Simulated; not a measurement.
**AlNH$_{5}$OF: molecular dynamics (part 1 of 5)**

AlNH$_{5}$OF, computed with RKS PBE/def2-SVP.

It belongs to a series of runs on one base structure; here: dynamics from the highest image of the converged band. Figures and captions count atoms from 1; the log counts them from 0 in places.

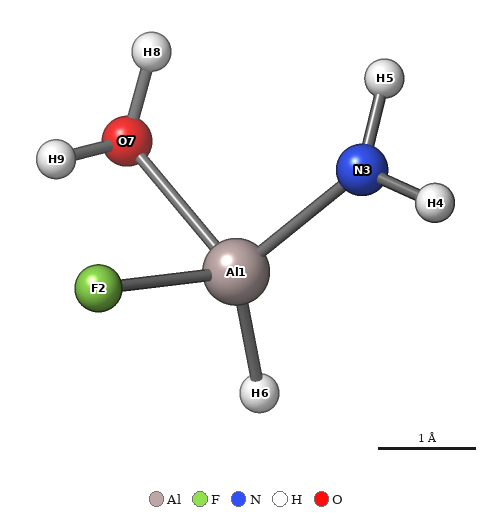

Fig. 1: The starting structure (ball-and-stick view, seen at a tilt; atoms are numbered from 1 in the order of the input). Sticks mark near contacts.

**The input**
```yaml
crystal:
  periodic: [false, false, false]
  atoms:
    - { symbol: Al, position_ang: [0.001729, 0.049426, 0.036983] }
    - { symbol: F, position_ang: [-0.122147, -0.536069, 1.662] }
    - { symbol: "N", position_ang: [1.640277, 0.064753, -0.716805] }
    - { symbol: H, position_ang: [2.021049, -0.721214, -1.248974] }
    - { symbol: H, position_ang: [2.250359, 0.871946, -0.858742] }
    - { symbol: H, position_ang: [-1.359046, -0.13525, -0.768848] }
    - { symbol: O, position_ang: [-0.016005, 1.863044, 0.953357] }
    - { symbol: H, position_ang: [0.849618, 2.317887, 0.956587] }
    - { symbol: H, position_ang: [-0.069232, 1.390274, 1.825744] }
basis:
  gaussian: { orbitals: def2-SVP }
hamiltonian:
  xc: pbe
md:
  timestep: 0.5
  n_steps: 200
  ensemble: nve
  temperature: 300.0
  initial_velocities: maxwell_boltzmann
  seed: 6658
```

Hardware: 2 threads of AMD EPYC (Zen 5), 32 GiB of memory available, shared host.

Launch command:
```bash
dft run input.yaml --threads 2 --pin off --max-ram 3072MiB --backend cpu --events-out ev --progress --plain --runs-dir out
```

**The program's output**
```
Engine: dft, x86_64-unknown-linux-gnu
Functional definition: PBE
  parameter kappa = 0.804
  parameter beta = 0.06672455060314922
  exchange = pbe_x(kappa = kappa, mu = beta*pi^2/3)
  correlation = pbe_c(beta = beta)
946 factors; their error is unknown
mean field evaluation 1: about -12905.1145 eV, gradient 8.4e1 eV
mean field evaluation 2: about -12858.4936 eV, gradient 1.5e2 eV
mean field evaluation 4: about -12917.7210 eV, gradient 1.7e1 eV
mean field evaluation 8: about -12918.1984 eV, gradient 2.6e-1 eV
mean field evaluation 16: about -12918.1535 eV, gradient 3.7e-5 eV
mean field -12918.15348887 eV, -474.7333844769 hartree, gradient 3.7e-5 eV, S^2 0.000000; 0 other end points of the search recorded, 0 dependent functions left out
the calculation of the forces begins
reference -12918.15352984 eV, -474.7333859825 hartree; 21, 21 occupied and 64, 64 virtual orbitals, 946 factors
md step     0: t =     0.00 fs  T =   300.0 K  F+E_penalty+E_count = -12918.15348887 eV  E_kin = 0.271446 eV  conserved = -12917.88204287 eV  (25 SCF iters)
these checks for a lower state are left out or cut short: starts, cluster_reference, orbital_swaps, neighbouring_geometries, increment
946 factors; their error is unknown
mean field -12918.14809419 eV, -474.7331862262 hartree, gradient 1.8e-5 eV, S^2 0.000000; 0 other end points of the search recorded, 0 dependent functions left out
the calculation of the forces begins
reference -12918.14813516 eV, -474.7331877319 hartree; 21, 21 occupied and 64, 64 virtual orbitals, 946 factors
md step     1: t =     0.50 fs  T =   294.2 K  F+E_penalty+E_count = -12918.14809419 eV  E_kin = 0.266156 eV  conserved = -12917.88193798 eV  (27 SCF iters)
[... from here on the SCF iterations and repeated set-up lines of each step are left out, up to the last step ...]
md step     2: t =     1.00 fs  T =   279.1 K  F+E_penalty+E_count = -12918.13412757 eV  E_kin = 0.252511 eV  conserved = -12917.88161621 eV  (27 SCF iters)
md step     3: t =     1.50 fs  T =   260.2 K  F+E_penalty+E_count = -12918.11669909 eV  E_kin = 0.235476 eV  conserved = -12917.88122322 eV  (27 SCF iters)
md step     4: t =     2.00 fs  T =   244.3 K  F+E_penalty+E_count = -12918.10201873 eV  E_kin = 0.221091 eV  conserved = -12917.88092741 eV  (27 SCF iters)
md step     5: t =     2.50 fs  T =   236.4 K  F+E_penalty+E_count = -12918.09476817 eV  E_kin = 0.213920 eV  conserved = -12917.88084786 eV  (27 SCF iters)
md step     6: t =     3.00 fs  T =   237.9 K  F+E_penalty+E_count = -12918.09624083 eV  E_kin = 0.215236 eV  conserved = -12917.88100444 eV  (27 SCF iters)
md step     7: t =     3.50 fs  T =   246.1 K  F+E_penalty+E_count = -12918.10401261 eV  E_kin = 0.222695 eV  conserved = -12917.88131796 eV  (27 SCF iters)
md step     8: t =     4.00 fs  T =   255.9 K  F+E_penalty+E_count = -12918.11316064 eV  E_kin = 0.231508 eV  conserved = -12917.88165223 eV  (27 SCF iters)
md step     9: t =     4.50 fs  T =   261.4 K  F+E_penalty+E_count = -12918.11839257 eV  E_kin = 0.236523 eV  conserved = -12917.88187007 eV  (27 SCF iters)
md step    10: t =     5.00 fs  T =   259.0 K  F+E_penalty+E_count = -12918.11622264 eV  E_kin = 0.234345 eV  conserved = -12917.88187734 eV  (27 SCF iters)
md step    11: t =     5.50 fs  T =   248.4 K  F+E_penalty+E_count = -12918.10645807 eV  E_kin = 0.224801 eV  conserved = -12917.88165728 eV  (27 SCF iters)
md step    12: t =     6.00 fs  T =   233.4 K  F+E_penalty+E_count = -12918.09243992 eV  E_kin = 0.211149 eV  conserved = -12917.88129087 eV  (27 SCF iters)
md step    13: t =     6.50 fs  T =   219.7 K  F+E_penalty+E_count = -12918.07975220 eV  E_kin = 0.198812 eV  conserved = -12917.88094070 eV  (27 SCF iters)
md step    14: t =     7.00 fs  T =   213.2 K  F+E_penalty+E_count = -12918.07370684 eV  E_kin = 0.192928 eV  conserved = -12917.88077915 eV  (27 SCF iters)
md step    15: t =     7.50 fs  T =   216.4 K  F+E_penalty+E_count = -12918.07672352 eV  E_kin = 0.195833 eV  conserved = -12917.88089078 eV  (27 SCF iters)
md step    16: t =     8.00 fs  T =   227.5 K  F+E_penalty+E_count = -12918.08705974 eV  E_kin = 0.205839 eV  conserved = -12917.88122034 eV  (27 SCF iters)
md step    17: t =     8.50 fs  T =   241.0 K  F+E_penalty+E_count = -12918.09965425 eV  E_kin = 0.218046 eV  conserved = -12917.88160814 eV  (27 SCF iters)
md step    18: t =     9.00 fs  T =   250.5 K  F+E_penalty+E_count = -12918.10856345 eV  E_kin = 0.226683 eV  conserved = -12917.88188054 eV  (27 SCF iters)
md step    19: t =     9.50 fs  T =   251.7 K  F+E_penalty+E_count = -12918.10963982 eV  E_kin = 0.227710 eV  conserved = -12917.88192956 eV  (27 SCF iters)
md step    20: t =    10.00 fs  T =   243.7 K  F+E_penalty+E_count = -12918.10221883 eV  E_kin = 0.220471 eV  conserved = -12917.88174739 eV  (27 SCF iters)
md step    21: t =    10.50 fs  T =   229.7 K  F+E_penalty+E_count = -12918.08924519 eV  E_kin = 0.207826 eV  conserved = -12917.88141941 eV  (27 SCF iters)
md step    22: t =    11.00 fs  T =   215.3 K  F+E_penalty+E_count = -12918.07592912 eV  E_kin = 0.194841 eV  conserved = -12917.88108822 eV  (27 SCF iters)
md step    23: t =    11.50 fs  T =   206.2 K  F+E_penalty+E_count = -12918.06750600 eV  E_kin = 0.186608 eV  conserved = -12917.88089755 eV  (27 SCF iters)
md step    24: t =    12.00 fs  T =   205.6 K  F+E_penalty+E_count = -12918.06700336 eV  E_kin = 0.186076 eV  conserved = -12917.88092778 eV  (27 SCF iters)
md step    25: t =    12.50 fs  T =   213.1 K  F+E_penalty+E_count = -12918.07399020 eV  E_kin = 0.192831 eV  conserved = -12917.88115970 eV  (27 SCF iters)
md step    26: t =    13.00 fs  T =   224.8 K  F+E_penalty+E_count = -12918.08486892 eV  E_kin = 0.203383 eV  conserved = -12917.88148596 eV  (27 SCF iters)
md step    27: t =    13.50 fs  T =   235.2 K  F+E_penalty+E_count = -12918.09453577 eV  E_kin = 0.212773 eV  conserved = -12917.88176255 eV  (27 SCF iters)
md step    28: t =    14.00 fs  T =   239.6 K  F+E_penalty+E_count = -12918.09862624 eV  E_kin = 0.216757 eV  conserved = -12917.88186943 eV  (27 SCF iters)
md step    29: t =    14.50 fs  T =   236.1 K  F+E_penalty+E_count = -12918.09539636 eV  E_kin = 0.213639 eV  conserved = -12917.88175700 eV  (27 SCF iters)
md step    30: t =    15.00 fs  T =   226.6 K  F+E_penalty+E_count = -12918.08649216 eV  E_kin = 0.205022 eV  conserved = -12917.88146968 eV  (27 SCF iters)
md step    31: t =    15.50 fs  T =   215.6 K  F+E_penalty+E_count = -12918.07625074 eV  E_kin = 0.195117 eV  conserved = -12917.88113370 eV  (27 SCF iters)
md step    32: t =    16.00 fs  T =   208.7 K  F+E_penalty+E_count = -12918.06975101 eV  E_kin = 0.188849 eV  conserved = -12917.88090205 eV  (27 SCF iters)
md step    33: t =    16.50 fs  T =   209.5 K  F+E_penalty+E_count = -12918.07047352 eV  E_kin = 0.189595 eV  conserved = -12917.88087848 eV  (27 SCF iters)
md step    34: t =    17.00 fs  T =   218.4 K  F+E_penalty+E_count = -12918.07872157 eV  E_kin = 0.197654 eV  conserved = -12917.88106712 eV  (27 SCF iters)
md step    35: t =    17.50 fs  T =   232.3 K  F+E_penalty+E_count = -12918.09156178 eV  E_kin = 0.210184 eV  conserved = -12917.88137818 eV  (27 SCF iters)
md step    36: t =    18.00 fs  T =   245.9 K  F+E_penalty+E_count = -12918.10420550 eV  E_kin = 0.222528 eV  conserved = -12917.88167788 eV  (27 SCF iters)
md step    37: t =    18.50 fs  T =   254.5 K  F+E_penalty+E_count = -12918.11208132 eV  E_kin = 0.230235 eV  conserved = -12917.88184669 eV  (27 SCF iters)
md step    38: t =    19.00 fs  T =   255.2 K  F+E_penalty+E_count = -12918.11269256 eV  E_kin = 0.230870 eV  conserved = -12917.88182221 eV  (27 SCF iters)
md step    39: t =    19.50 fs  T =   248.6 K  F+E_penalty+E_count = -12918.10657903 eV  E_kin = 0.224960 eV  conserved = -12917.88161864 eV  (27 SCF iters)
md step    40: t =    20.00 fs  T =   238.4 K  F+E_penalty+E_count = -12918.09706503 eV  E_kin = 0.215741 eV  conserved = -12917.88132438 eV  (27 SCF iters)
md step    41: t =    20.50 fs  T =   229.6 K  F+E_penalty+E_count = -12918.08885645 eV  E_kin = 0.207786 eV  conserved = -12917.88107042 eV  (27 SCF iters)
md step    42: t =    21.00 fs  T =   226.6 K  F+E_penalty+E_count = -12918.08598941 eV  E_kin = 0.205015 eV  conserved = -12917.88097480 eV  (27 SCF iters)
md step    43: t =    21.50 fs  T =   230.9 K  F+E_penalty+E_count = -12918.09000515 eV  E_kin = 0.208922 eV  conserved = -12917.88108355 eV  (27 SCF iters)
md step    44: t =    22.00 fs  T =   240.8 K  F+E_penalty+E_count = -12918.09925178 eV  E_kin = 0.217909 eV  conserved = -12917.88134302 eV  (27 SCF iters)
md step    45: t =    22.50 fs  T =   252.1 K  F+E_penalty+E_count = -12918.10970192 eV  E_kin = 0.228072 eV  conserved = -12917.88162944 eV  (27 SCF iters)
md step    46: t =    23.00 fs  T =   259.8 K  F+E_penalty+E_count = -12918.11685642 eV  E_kin = 0.235044 eV  conserved = -12917.88181264 eV  (27 SCF iters)
md step    47: t =    23.50 fs  T =   260.8 K  F+E_penalty+E_count = -12918.11775982 eV  E_kin = 0.235941 eV  conserved = -12917.88181860 eV  (27 SCF iters)
md step    48: t =    24.00 fs  T =   254.8 K  F+E_penalty+E_count = -12918.11216534 eV  E_kin = 0.230506 eV  conserved = -12917.88165908 eV  (27 SCF iters)
md step    49: t =    24.50 fs  T =   244.2 K  F+E_penalty+E_count = -12918.10238021 eV  E_kin = 0.220962 eV  conserved = -12917.88141799 eV  (27 SCF iters)
md step    50: t =    25.00 fs  T =   233.0 K  F+E_penalty+E_count = -12918.09200470 eV  E_kin = 0.210804 eV  conserved = -12917.88120062 eV  (27 SCF iters)
md step    51: t =    25.50 fs  T =   224.6 K  F+E_penalty+E_count = -12918.08432252 eV  E_kin = 0.203242 eV  conserved = -12917.88108052 eV  (27 SCF iters)
md step    52: t =    26.00 fs  T =   221.1 K  F+E_penalty+E_count = -12918.08114749 eV  E_kin = 0.200069 eV  conserved = -12917.88107809 eV  (27 SCF iters)
md step    53: t =    26.50 fs  T =   222.5 K  F+E_penalty+E_count = -12918.08247224 eV  E_kin = 0.201298 eV  conserved = -12917.88117381 eV  (27 SCF iters)
md step    54: t =    27.00 fs  T =   227.0 K  F+E_penalty+E_count = -12918.08675831 eV  E_kin = 0.205431 eV  conserved = -12917.88132756 eV  (27 SCF iters)
md step    55: t =    27.50 fs  T =   232.2 K  F+E_penalty+E_count = -12918.09158224 eV  E_kin = 0.210096 eV  conserved = -12917.88148636 eV  (27 SCF iters)
md step    56: t =    28.00 fs  T =   235.3 K  F+E_penalty+E_count = -12918.09448832 eV  E_kin = 0.212898 eV  conserved = -12917.88159044 eV  (27 SCF iters)
md step    57: t =    28.50 fs  T =   234.7 K  F+E_penalty+E_count = -12918.09392074 eV  E_kin = 0.212330 eV  conserved = -12917.88159113 eV  (27 SCF iters)
md step    58: t =    29.00 fs  T =   230.4 K  F+E_penalty+E_count = -12918.08995044 eV  E_kin = 0.208473 eV  conserved = -12917.88147738 eV  (26 SCF iters)
md step    59: t =    29.50 fs  T =   224.5 K  F+E_penalty+E_count = -12918.08440757 eV  E_kin = 0.203115 eV  conserved = -12917.88129225 eV  (27 SCF iters)
md step    60: t =    30.00 fs  T =   220.0 K  F+E_penalty+E_count = -12918.08019166 eV  E_kin = 0.199069 eV  conserved = -12917.88112232 eV  (27 SCF iters)
md step    61: t =    30.50 fs  T =   219.8 K  F+E_penalty+E_count = -12918.07994291 eV  E_kin = 0.198887 eV  conserved = -12917.88105622 eV  (27 SCF iters)
md step    62: t =    31.00 fs  T =   225.0 K  F+E_penalty+E_count = -12918.08470774 eV  E_kin = 0.203575 eV  conserved = -12917.88113293 eV  (27 SCF iters)
md step    63: t =    31.50 fs  T =   234.4 K  F+E_penalty+E_count = -12918.09336835 eV  E_kin = 0.212053 eV  conserved = -12917.88131525 eV  (27 SCF iters)
md step    64: t =    32.00 fs  T =   245.0 K  F+E_penalty+E_count = -12918.10321011 eV  E_kin = 0.221697 eV  conserved = -12917.88151291 eV  (26 SCF iters)
md step    65: t =    32.50 fs  T =   253.8 K  F+E_penalty+E_count = -12918.11127424 eV  E_kin = 0.229633 eV  conserved = -12917.88164080 eV  (27 SCF iters)
md step    66: t =    33.00 fs  T =   258.6 K  F+E_penalty+E_count = -12918.11564835 eV  E_kin = 0.233984 eV  conserved = -12917.88166452 eV  (27 SCF iters)
md step    67: t =    33.50 fs  T =   259.1 K  F+E_penalty+E_count = -12918.11600855 eV  E_kin = 0.234405 eV  conserved = -12917.88160356 eV  (27 SCF iters)
md step    68: t =    34.00 fs  T =   256.3 K  F+E_penalty+E_count = -12918.11335819 eV  E_kin = 0.231861 eV  conserved = -12917.88149682 eV  (27 SCF iters)
md step    69: t =    34.50 fs  T =   252.1 K  F+E_penalty+E_count = -12918.10944601 eV  E_kin = 0.228075 eV  conserved = -12917.88137121 eV  (27 SCF iters)
md step    70: t =    35.00 fs  T =   248.7 K  F+E_penalty+E_count = -12918.10631474 eV  E_kin = 0.225071 eV  conserved = -12917.88124398 eV  (27 SCF iters)
md step    71: t =    35.50 fs  T =   248.5 K  F+E_penalty+E_count = -12918.10597250 eV  E_kin = 0.224828 eV  conserved = -12917.88114499 eV  (27 SCF iters)
md step    72: t =    36.00 fs  T =   252.9 K  F+E_penalty+E_count = -12918.10990546 eV  E_kin = 0.228787 eV  conserved = -12917.88111870 eV  (27 SCF iters)
md step    73: t =    36.50 fs  T =   262.2 K  F+E_penalty+E_count = -12918.11841954 eV  E_kin = 0.237226 eV  conserved = -12917.88119384 eV  (27 SCF iters)
md step    74: t =    37.00 fs  T =   275.1 K  F+E_penalty+E_count = -12918.13024610 eV  E_kin = 0.248896 eV  conserved = -12917.88134979 eV  (27 SCF iters)
md step    75: t =    37.50 fs  T =   288.9 K  F+E_penalty+E_count = -12918.14288436 eV  E_kin = 0.261368 eV  conserved = -12917.88151606 eV  (27 SCF iters)
md step    76: t =    38.00 fs  T =   300.7 K  F+E_penalty+E_count = -12918.15368093 eV  E_kin = 0.272073 eV  conserved = -12917.88160805 eV  (27 SCF iters)
md step    77: t =    38.50 fs  T =   308.9 K  F+E_penalty+E_count = -12918.16111320 eV  E_kin = 0.279538 eV  conserved = -12917.88157503 eV  (27 SCF iters)
md step    78: t =    39.00 fs  T =   314.0 K  F+E_penalty+E_count = -12918.16556582 eV  E_kin = 0.284136 eV  conserved = -12917.88142949 eV  (27 SCF iters)
md step    79: t =    39.50 fs  T =   318.2 K  F+E_penalty+E_count = -12918.16914387 eV  E_kin = 0.287898 eV  conserved = -12917.88124579 eV  (27 SCF iters)
md step    80: t =    40.00 fs  T =   324.3 K  F+E_penalty+E_count = -12918.17456145 eV  E_kin = 0.293440 eV  conserved = -12917.88112177 eV  (27 SCF iters)
md step    81: t =    40.50 fs  T =   334.4 K  F+E_penalty+E_count = -12918.18368099 eV  E_kin = 0.302557 eV  conserved = -12917.88112360 eV  (27 SCF iters)
md step    82: t =    41.00 fs  T =   348.4 K  F+E_penalty+E_count = -12918.19653099 eV  E_kin = 0.315284 eV  conserved = -12917.88124694 eV  (27 SCF iters)
md step    83: t =    41.50 fs  T =   364.6 K  F+E_penalty+E_count = -12918.21135282 eV  E_kin = 0.329924 eV  conserved = -12917.88142880 eV  (27 SCF iters)
md step    84: t =    42.00 fs  T =   380.1 K  F+E_penalty+E_count = -12918.22551510 eV  E_kin = 0.343920 eV  conserved = -12917.88159486 eV  (27 SCF iters)
md step    85: t =    42.50 fs  T =   392.2 K  F+E_penalty+E_count = -12918.23661341 eV  E_kin = 0.354914 eV  conserved = -12917.88169973 eV  (27 SCF iters)
md step    86: t =    43.00 fs  T =   399.5 K  F+E_penalty+E_count = -12918.24318389 eV  E_kin = 0.361457 eV  conserved = -12917.88172695 eV  (27 SCF iters)
md step    87: t =    43.50 fs  T =   401.5 K  F+E_penalty+E_count = -12918.24498492 eV  E_kin = 0.363313 eV  conserved = -12917.88167223 eV  (27 SCF iters)
md step    88: t =    44.00 fs  T =   399.5 K  F+E_penalty+E_count = -12918.24305643 eV  E_kin = 0.361515 eV  conserved = -12917.88154174 eV  (27 SCF iters)
md step    89: t =    44.50 fs  T =   395.9 K  F+E_penalty+E_count = -12918.23956654 eV  E_kin = 0.358195 eV  conserved = -12917.88137137 eV  (27 SCF iters)
md step    90: t =    45.00 fs  T =   393.4 K  F+E_penalty+E_count = -12918.23721494 eV  E_kin = 0.355986 eV  conserved = -12917.88122893 eV  (27 SCF iters)
md step    91: t =    45.50 fs  T =   394.6 K  F+E_penalty+E_count = -12918.23818370 eV  E_kin = 0.357000 eV  conserved = -12917.88118334 eV  (27 SCF iters)
md step    92: t =    46.00 fs  T =   399.9 K  F+E_penalty+E_count = -12918.24310127 eV  E_kin = 0.361841 eV  conserved = -12917.88126037 eV  (27 SCF iters)
md step    93: t =    46.50 fs  T =   408.1 K  F+E_penalty+E_count = -12918.25066681 eV  E_kin = 0.369244 eV  conserved = -12917.88142273 eV  (27 SCF iters)
md step    94: t =    47.00 fs  T =   416.3 K  F+E_penalty+E_count = -12918.25822224 eV  E_kin = 0.376632 eV  conserved = -12917.88159020 eV  (27 SCF iters)
md step    95: t =    47.50 fs  T =   421.4 K  F+E_penalty+E_count = -12918.26298336 eV  E_kin = 0.381303 eV  conserved = -12917.88168051 eV  (27 SCF iters)
md step    96: t =    48.00 fs  T =   421.8 K  F+E_penalty+E_count = -12918.26331444 eV  E_kin = 0.381668 eV  conserved = -12917.88164670 eV  (27 SCF iters)
md step    97: t =    48.50 fs  T =   417.7 K  F+E_penalty+E_count = -12918.25947067 eV  E_kin = 0.377973 eV  conserved = -12917.88149731 eV  (27 SCF iters)
md step    98: t =    49.00 fs  T =   411.4 K  F+E_penalty+E_count = -12918.25349306 eV  E_kin = 0.372198 eV  conserved = -12917.88129514 eV  (26 SCF iters)
md step    99: t =    49.50 fs  T =   405.8 K  F+E_penalty+E_count = -12918.24827924 eV  E_kin = 0.367147 eV  conserved = -12917.88113214 eV  (27 SCF iters)
md step   100: t =    50.00 fs  T =   403.5 K  F+E_penalty+E_count = -12918.24622031 eV  E_kin = 0.365134 eV  conserved = -12917.88108604 eV  (27 SCF iters)
md step   101: t =    50.50 fs  T =   405.5 K  F+E_penalty+E_count = -12918.24804995 eV  E_kin = 0.366869 eV  conserved = -12917.88118057 eV  (27 SCF iters)
md step   102: t =    51.00 fs  T =   410.1 K  F+E_penalty+E_count = -12918.25247671 eV  E_kin = 0.371099 eV  conserved = -12917.88137774 eV  (27 SCF iters)
md step   103: t =    51.50 fs  T =   414.6 K  F+E_penalty+E_count = -12918.25673406 eV  E_kin = 0.375134 eV  conserved = -12917.88159961 eV  (27 SCF iters)
md step   104: t =    52.00 fs  T =   415.5 K  F+E_penalty+E_count = -12918.25773872 eV  E_kin = 0.375978 eV  conserved = -12917.88176103 eV  (27 SCF iters)
md step   105: t =    52.50 fs  T =   410.7 K  F+E_penalty+E_count = -12918.25337107 eV  E_kin = 0.371573 eV  conserved = -12917.88179829 eV  (27 SCF iters)
md step   106: t =    53.00 fs  T =   399.8 K  F+E_penalty+E_count = -12918.24342247 eV  E_kin = 0.361728 eV  conserved = -12917.88169447 eV  (26 SCF iters)
md step   107: t =    53.50 fs  T =   385.0 K  F+E_penalty+E_count = -12918.22981639 eV  E_kin = 0.348323 eV  conserved = -12917.88149325 eV  (27 SCF iters)
md step   108: t =    54.00 fs  T =   369.8 K  F+E_penalty+E_count = -12918.21590596 eV  E_kin = 0.334621 eV  conserved = -12917.88128447 eV  (27 SCF iters)
md step   109: t =    54.50 fs  T =   358.0 K  F+E_penalty+E_count = -12918.20508073 eV  E_kin = 0.323920 eV  conserved = -12917.88116047 eV  (26 SCF iters)
md step   110: t =    55.00 fs  T =   351.6 K  F+E_penalty+E_count = -12918.19933973 eV  E_kin = 0.318169 eV  conserved = -12917.88117073 eV  (27 SCF iters)
md step   111: t =    55.50 fs  T =   350.6 K  F+E_penalty+E_count = -12918.19851613 eV  E_kin = 0.317213 eV  conserved = -12917.88130341 eV  (27 SCF iters)
```

Time and hardware: the PBE/def2-SVP dynamics run behind this (9 atoms in its input) took 2 min (wall time) on 2 threads of AMD EPYC 9R45 (Zen 5). The machine was shared with other jobs. The program was a development build.
